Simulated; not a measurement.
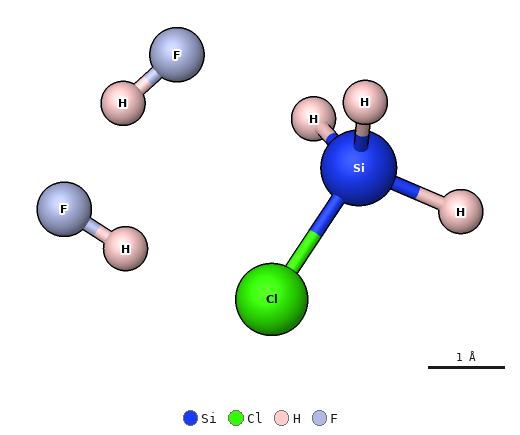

**Figure 1.** The structure as given in the input (ball-and-stick view, seen at a tilt). Bond lengths as drawn: Cl–Si 2.13 Å, F–H 0.96 Å and H–Si 1.49 to 1.50 Å.

# Nudged elastic band of SiH₅ClF₂

SiH₅ClF₂, computed with RKS PBE-D4/def2-SVP.

One setting was made poor on purpose. It belongs to a series of runs on one base structure; here: band between the two ends.

Log
```
Engine: dft, aarch64-unknown-linux-gnu
Functional definition: PBE
  parameter kappa = 0.804
  parameter beta = 0.06672455060314922
  exchange = pbe_x(kappa = kappa, mu = beta*pi^2/3)
  correlation = pbe_c(beta = beta)
977 factors; their error is unknown
mean field evaluation 1: about -25888.4613 eV, gradient 4.2e1 eV
mean field evaluation 2: about -25884.5332 eV, gradient 6.8e1 eV
mean field evaluation 4: about -25891.2687 eV, gradient 1.4e0 eV
mean field evaluation 8: about -25891.2734 eV, gradient 2.5e-2 eV
mean field evaluation 16: about -25891.2077 eV, gradient 7.3e-5 eV
mean field -25891.20771230 eV, -951.4843337359 hartree, gradient 7.3e-5 eV, S^2 0.000000; 0 other end points of the search recorded, 0 dependent functions left out
the calculation of the forces begins
reference -25891.20774194 eV, -951.4843348255 hartree; 27, 27 occupied and 62, 62 virtual orbitals, 977 factors
977 factors; their error is unknown
mean field evaluation 32: about -25891.4825 eV, gradient 3.5e-5 eV
mean field -25891.48245326 eV, -951.4944302802 hartree, gradient 3.5e-5 eV, S^2 0.000000; 0 other end points of the search recorded, 0 dependent functions left out
[... from here on the field's lines of each further geometry are left out, up to the last ...]
NEB iter   1: max|band force component| = 4.232e0 eV/Å  barrier→ = 1.6244 eV  barrier← = 1.8903 eV  Δτ_max = 0.1941 Å  (225 SCF iters)
NEB iter   2: max|band force component| = 1.415e0 eV/Å  barrier→ = 0.8512 eV  barrier← = 1.1171 eV  Δτ_max = 0.1958 Å  (195 SCF iters)
NEB iter   3: max|band force component| = 5.585e-1 eV/Å  barrier→ = 0.7059 eV  barrier← = 0.9718 eV  Δτ_max = 0.1936 Å  (192 SCF iters)
the calculation of the forces begins
reference -25891.43140487 eV, -951.4925542864 hartree; 27, 27 occupied and 62, 62 virtual orbitals, 977 factors
977 factors; their error is unknown
mean field evaluation 416: about -25890.4929 eV, gradient 2.7e-4 eV
mean field -25890.49290893 eV, -951.4580651969 hartree, gradient 1.7e-5 eV, S^2 0.000000; 1 other end points of the search recorded, 0 dependent functions left out
the calculation of the forces begins
reference -25890.49293928 eV, -951.4580663122 hartree; 27, 27 occupied and 62, 62 virtual orbitals, 977 factors
NEB iter   4: max|band force component| = 4.178e-1 eV/Å  barrier→ = 0.7017 eV  barrier← = 0.9676 eV  CI = image 4  Δτ_max = 0.0000 Å  (371 SCF iters)
```

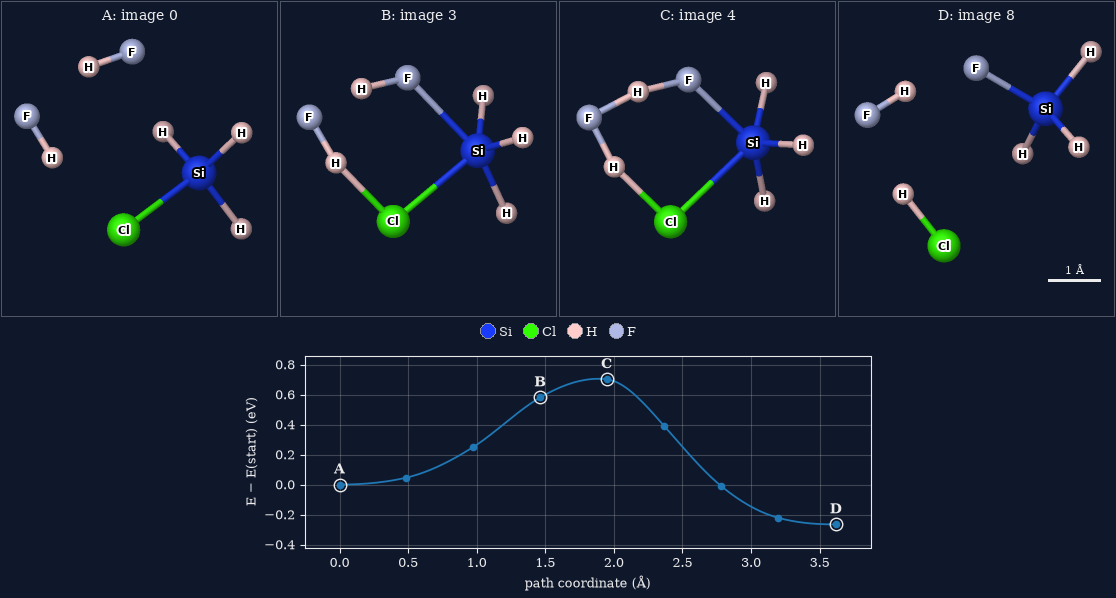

**Figure 2.** Images of the last band (counted from 0; ball-and-stick, seen at a tilt) above the energy along the path; the line is a cubic interpolation that uses the forces. The highest image is number 4, 0.702 eV above the start and 0.968 eV above the end (the climbing image); the end lies 0.266 eV below the start. The path is 3.62 Å long. The band converged in 4 iterations.

```
Total energy: -25890.65001782 eV, -951.4638388419 hartree
Atom 0 at    -0.371956     0.943419    -0.647692 Å, force    -0.178961     0.233597    -0.178768 eV/Å
Atom 1 at     1.323670    -0.761644    -0.838095 Å, force     0.113759    -0.004475    -0.242124 eV/Å
Atom 2 at    -0.381756     0.824633    -2.155641 Å, force     0.147720    -0.014084     0.082513 eV/Å
Atom 3 at    -1.825495     1.267403    -0.421920 Å, force    -0.057873     0.198740    -0.056474 eV/Å
Atom 4 at     0.539506     2.040372    -0.174075 Å, force    -0.112520    -0.114517    -0.046461 eV/Å
Atom 5 at    -0.123280    -0.900117     1.336015 Å, force    -0.094034    -0.058195     0.010476 eV/Å
Atom 6 at    -0.675297     0.017936     0.954355 Å, force     0.000353    -0.050803     0.242515 eV/Å
Atom 7 at     0.992644    -1.574499     0.500394 Å, force     0.251036    -0.102584    -0.169631 eV/Å
Atom 8 at     0.522063    -1.857605     1.446563 Å, force    -0.069479    -0.087679     0.357955 eV/Å
Dipole moment:    -0.027268    -0.023220     0.135544 e Å
this run last wrote the band of iteration 4 to [file]
```

The last band as extended XYZ (Å, eV, eV/Å)
```
9
Properties=species:S:1:pos:R:3:forces:R:3 image=0 energy=-25891.35168
Si   -0.2349    0.9811   -1.0326    0.0091  -0.0069  -0.0127
Cl    1.1342   -0.6486   -1.1826   -0.0059   0.0158  -0.0076
H    -0.2014    1.5651   -2.4161   -0.0006  -0.0079   0.0236
H    -1.5888    0.4324   -0.7337   -0.0030  -0.0026  -0.0003
H     0.2891    1.9628   -0.0405    0.0052  -0.0001  -0.0067
H    -0.2034   -0.6984    1.7773   -0.0060   0.0082  -0.0056
F    -0.5755    0.1819    1.7135    0.0074  -0.0159   0.0015
H     0.8234   -1.7262    0.5253   -0.0045  -0.0014   0.0201
F     0.5574   -2.0502    1.3892   -0.0018   0.0107  -0.0124
9
Properties=species:S:1:pos:R:3:forces:R:3 image=1 energy=-25891.30571
Si   -0.2527    1.0071   -0.9865   -0.0924   0.1847  -0.0670
Cl    1.0510   -0.6831   -1.0948   -0.0202  -0.0096  -0.1248
H    -0.2089    1.4683   -2.4217    0.0249   0.0134   0.1076
H    -1.6649    0.6597   -0.6279    0.1575  -0.0857  -0.0875
H     0.3816    2.0381   -0.1017   -0.0509  -0.1028  -0.0425
H    -0.2271   -0.7947    1.6499   -0.0803   0.0996   0.0891
F    -0.6664    0.0534    1.5178    0.0185   0.0080   0.1009
H     0.9274   -1.7087    0.6000   -0.0087  -0.0486   0.0139
F     0.6602   -2.0402    1.4649    0.0516  -0.0590   0.0103
9
Properties=species:S:1:pos:R:3:forces:R:3 image=2 energy=-25891.10197
Si   -0.2845    0.9626   -0.8678   -0.1948   0.4606  -0.2915
Cl    1.0333   -0.7522   -1.0271   -0.1251   0.0569  -0.2601
H    -0.2232    1.3009   -2.3476    0.0644   0.0571   0.2230
H    -1.7617    0.8839   -0.5426    0.3650  -0.2050  -0.1863
H     0.4611    2.0172   -0.0903   -0.1259  -0.1979  -0.0802
H    -0.2060   -0.8211    1.4930   -0.1328   0.0688   0.1951
F    -0.6936   -0.0013    1.2758   -0.0446   0.1051   0.2467
H     0.9924   -1.6329    0.6194    0.0527  -0.1804  -0.0065
F     0.6824   -1.9571    1.4871    0.1410  -0.1652   0.1597
9
Properties=species:S:1:pos:R:3:forces:R:3 image=3 energy=-25890.77108
Si   -0.3342    0.9240   -0.7242   -0.1461   0.3386  -0.4594
Cl    1.1228   -0.8285   -0.9572   -0.1787   0.2724  -0.3351
H    -0.2757    1.0969   -2.2430    0.1276  -0.0041   0.2942
H    -1.8298    1.0956   -0.4792    0.3235  -0.1036  -0.1583
H     0.5158    2.0010   -0.0943   -0.1631  -0.2190  -0.0397
H    -0.1558   -0.8497    1.3753   -0.1744   0.1623   0.0944
F    -0.6844   -0.0125    1.0469   -0.0309  -0.0532   0.3875
H     1.0063   -1.5688    0.5778    0.0560  -0.3656   0.1808
F     0.6350   -1.8582    1.4978    0.1861  -0.0278   0.0356
9
Properties=species:S:1:pos:R:3:forces:R:3 image=4 energy=-25890.64999
Si   -0.3720    0.9434   -0.6477   -0.1790   0.2336  -0.1788
Cl    1.3237   -0.7616   -0.8381    0.1138  -0.0045  -0.2421
H    -0.3818    0.8246   -2.1556    0.1477  -0.0141   0.0825
H    -1.8255    1.2674   -0.4219   -0.0579   0.1987  -0.0565
H     0.5395    2.0404   -0.1741   -0.1125  -0.1145  -0.0465
H    -0.1233   -0.9001    1.3360   -0.0940  -0.0582   0.0105
F    -0.6753    0.0179    0.9544    0.0004  -0.0508   0.2425
H     0.9926   -1.5745    0.5004    0.2510  -0.1026  -0.1696
F     0.5221   -1.8576    1.4466   -0.0695  -0.0877   0.3580
9
Properties=species:S:1:pos:R:3:forces:R:3 image=5 energy=-25890.95842
Si   -0.4652    1.0077   -0.5843   -0.3794   0.4725  -0.1957
Cl    1.4684   -0.8571   -0.8024    0.2742  -0.1754  -0.0389
H    -0.4104    0.6911   -2.0562    0.0509  -0.2339   0.2073
H    -1.8804    1.4652   -0.4231   -0.1239   0.4392  -0.0776
H     0.5467    2.0434   -0.2018   -0.0541  -0.0773   0.0114
H    -0.0860   -1.0051    1.3382    0.0620  -0.4679   0.2858
F    -0.7086    0.0291    0.8300   -0.0795   0.0575  -0.1238
H     1.0661   -1.5289    0.3917    0.4244  -0.0148  -0.4216
F     0.4694   -1.8455    1.5076   -0.1746   0.0001   0.3531
9
Properties=species:S:1:pos:R:3:forces:R:3 image=6 energy=-25891.36146
Si   -0.5611    1.0892   -0.5580   -0.2759   0.3075  -0.1971
Cl    1.6255   -0.9192   -0.8007    0.3348  -0.0789  -0.1086
H    -0.4542    0.5540   -1.9521   -0.0539  -0.1353   0.1750
H    -1.9212    1.6948   -0.4384   -0.0533   0.3573  -0.0530
H     0.5454    2.0376   -0.2179   -0.0567  -0.0468   0.0320
H    -0.0940   -1.0907    1.3342   -0.0892  -0.2000   0.2162
F    -0.7745    0.0215    0.7377   -0.0543   0.0201  -0.1296
H     1.1909   -1.5139    0.3388    0.2673  -0.0934  -0.2057
F     0.4434   -1.8734    1.5564   -0.0187  -0.1305   0.2710
9
Properties=species:S:1:pos:R:3:forces:R:3 image=7 energy=-25891.57384
Si   -0.6497    1.1379   -0.5481   -0.0640   0.1137  -0.1329
Cl    1.8248   -0.9462   -0.7960    0.1731  -0.0096  -0.0715
H    -0.5571    0.4523   -1.8731   -0.0572  -0.0061   0.0753
H    -1.9241    1.9206   -0.4605    0.0083   0.1119  -0.0237
H     0.5420    1.9877   -0.2361   -0.0481  -0.0338   0.0169
H    -0.1372   -1.1662    1.3338   -0.0600  -0.0574   0.0823
F    -0.8668    0.0287    0.6927   -0.0416  -0.0041   0.0010
H     1.3378   -1.5136    0.3074    0.0777  -0.0591  -0.0371
F     0.4304   -1.9013    1.5798    0.0117  -0.0555   0.0898
9
Properties=species:S:1:pos:R:3:forces:R:3 image=8 energy=-25891.61761
Si   -0.7185    1.1505   -0.5382    0.0103   0.0144  -0.0029
Cl    2.0644   -0.9514   -0.7722    0.0059   0.0046  -0.0115
H    -0.7111    0.3812   -1.8178   -0.0040   0.0020  -0.0028
H    -1.8913    2.0818   -0.4756   -0.0070   0.0041  -0.0073
H     0.5560    1.8775   -0.2641    0.0076   0.0111  -0.0079
H    -0.1947   -1.1969    1.3323    0.0043  -0.0047   0.0032
F    -0.9800    0.0736    0.7192   -0.0081  -0.0279   0.0182
H     1.4677   -1.5082    0.2713   -0.0052  -0.0082   0.0144
F     0.4076   -1.9081    1.5449   -0.0039   0.0046  -0.0034
```

This output came from the following input.

Input file
```yaml
crystal:
  periodic: [false, false, false]
  atoms:
    - { symbol: Si, position_ang: [-0.234864, 0.981101, -1.032592] }
    - { symbol: Cl, position_ang: [1.134215, -0.648633, -1.182586] }
    - { symbol: H, position_ang: [-0.201406, 1.565141, -2.416063] }
    - { symbol: H, position_ang: [-1.588792, 0.432415, -0.733691] }
    - { symbol: H, position_ang: [0.289111, 1.962765, -0.040459] }
    - { symbol: H, position_ang: [-0.203385, -0.698382, 1.777285] }
    - { symbol: F, position_ang: [-0.575499, 0.18193, 1.713516] }
    - { symbol: H, position_ang: [0.823357, -1.726214, 0.525252] }
    - { symbol: F, position_ang: [0.557362, -2.050224, 1.389241] }
basis:
  gaussian: { orbitals: def2-SVP }
hamiltonian:
  xc: pbe
  dispersion: d4
neb:
  order_check: false
  images: 7
  f_tol: 0.5
  max_iterations: 60
  final_atoms:
    - { symbol: Si, position_ang: [-0.71854893, 1.1504681, -0.53815948] }
    - { symbol: Cl, position_ang: [2.06441537, -0.95135747, -0.77215729] }
    - { symbol: H, position_ang: [-0.71105287, 0.38122175, -1.81784419] }
    - { symbol: H, position_ang: [-1.89131927, 2.0818257, -0.4755818] }
    - { symbol: H, position_ang: [0.55600899, 1.87745602, -0.26407166] }
    - { symbol: H, position_ang: [-0.19473464, -1.19693337, 1.33227438] }
    - { symbol: F, position_ang: [-0.98003059, 0.07359792, 0.71923844] }
    - { symbol: H, position_ang: [1.46773393, -1.50823183, 0.27129221] }
    - { symbol: F, position_ang: [0.40762701, -1.90814782, 1.54491239] }
  initial_path:
    images:
      - { positions_ang: [[-0.234864, 0.981101, -1.032592], [1.134215, -0.648633, -1.182586], [-0.201406, 1.565141, -2.416063], [-1.588792, 0.432415, -0.733691], [0.289111, 1.962765, -0.040459], [-0.203385, -0.698382, 1.777285], [-0.575499, 0.18193, 1.713516], [0.823357, -1.726214, 0.525252], [0.557362, -2.050224, 1.389241]] }
      - { positions_ang: [[-0.28047383, 1.00121244, -0.95001484], [1.23443118, -0.6078641, -1.08928076], [-0.31435731, 1.27385221, -2.30486845], [-1.61185437, 0.76217805, -0.65348108], [0.37142566, 1.95629798, -0.07779861], [-0.22549743, -0.78887932, 1.65322499], [-0.65588327, 0.10286729, 1.49123406], [0.9282082, -1.68660568, 0.52702923], [0.55410017, -2.01315988, 1.40385847]] }
      - { positions_ang: [[-0.32608366, 1.02132389, -0.86743768], [1.33464736, -0.56709521, -0.99597553], [-0.42730862, 0.98256342, -2.1936739], [-1.63491673, 1.0919411, -0.57327116], [0.45374032, 1.94983096, -0.11513821], [-0.24760985, -0.87937663, 1.52916498], [-0.73626755, 0.02380457, 1.26895212], [1.0330594, -1.64699735, 0.52880646], [0.55083834, -1.97609576, 1.41847593]] }
      - { positions_ang: [[-0.3716935, 1.04143533, -0.78486052], [1.43486354, -0.52632631, -0.90267029], [-0.54025993, 0.69127463, -2.08247935], [-1.6579791, 1.42170415, -0.49306124], [0.53605498, 1.94336394, -0.15247782], [-0.26972228, -0.96987395, 1.40510496], [-0.81665182, -0.05525814, 1.04667017], [1.13791061, -1.60738903, 0.53058368], [0.5475765, -1.93903163, 1.4330934]] }
      - { positions_ang: [[-0.41730333, 1.06154678, -0.70228336], [1.53507972, -0.48555742, -0.80936506], [-0.65321124, 0.39998585, -1.9712848], [-1.68104147, 1.75146719, -0.41285132], [0.61836963, 1.93689693, -0.18981743], [-0.2918347, -1.06037126, 1.28104495], [-0.8970361, -0.13432085, 0.82438823], [1.24276181, -1.5677807, 0.53236091], [0.54431467, -1.90196751, 1.44771087]] }
      - { positions_ang: [[-0.49261473, 1.08377711, -0.66125239], [1.66741363, -0.60200743, -0.80006312], [-0.66767165, 0.39529482, -1.93292465], [-1.73361092, 1.83405682, -0.42853394], [0.60277947, 1.9220367, -0.20838098], [-0.26755969, -1.09451179, 1.29385231], [-0.91778472, -0.08234116, 0.79810078], [1.29900484, -1.55289348, 0.46709374], [0.51014276, -1.90351259, 1.47201125]] }
      - { positions_ang: [[-0.56792613, 1.10600744, -0.62022142], [1.79974754, -0.71845744, -0.79076117], [-0.68213205, 0.3906038, -1.8945645], [-1.78618037, 1.91664645, -0.44421656], [0.58718931, 1.90717647, -0.22694454], [-0.24328467, -1.12865232, 1.30665967], [-0.93853334, -0.03036147, 0.77181334], [1.35524787, -1.53800627, 0.40182656], [0.47597084, -1.90505766, 1.49631163]] }
      - { positions_ang: [[-0.64323753, 1.12823777, -0.57919045], [1.93208146, -0.83490745, -0.78145923], [-0.69659246, 0.38591277, -1.85620434], [-1.83874982, 1.99923608, -0.45989918], [0.57159915, 1.89231624, -0.2455081], [-0.21900966, -1.16279284, 1.31946702], [-0.95928196, 0.02161822, 0.74552589], [1.4114909, -1.52311905, 0.33655938], [0.44179893, -1.90660274, 1.52061201]] }
      - { positions_ang: [[-0.71854893, 1.1504681, -0.53815948], [2.06441537, -0.95135747, -0.77215729], [-0.71105287, 0.38122175, -1.81784419], [-1.89131927, 2.0818257, -0.4755818], [0.55600899, 1.87745602, -0.26407166], [-0.19473464, -1.19693337, 1.33227438], [-0.98003059, 0.07359792, 0.71923844], [1.46773393, -1.50823183, 0.27129221], [0.40762701, -1.90814782, 1.54491239]] }
```

Launch command:
```bash
dft run input.yaml --threads 2 --pin off --max-ram 3072MiB --backend cpu --events-out ev --progress --plain --runs-dir out
```

Results in brief

- outcome: converged
- highest image above the start: 0.702 eV
- highest image above the end: 0.968 eV
- hardware: 2 threads of Arm Neoverse V1, 24 GiB of memory available, shared host
- wall time: 49 s (CPU time 94 s)
- peak memory: 0.12 GiB

Notes

A deliberately poor setting: loose force. Whether the highest image is a saddle point, and of what order, was not checked.
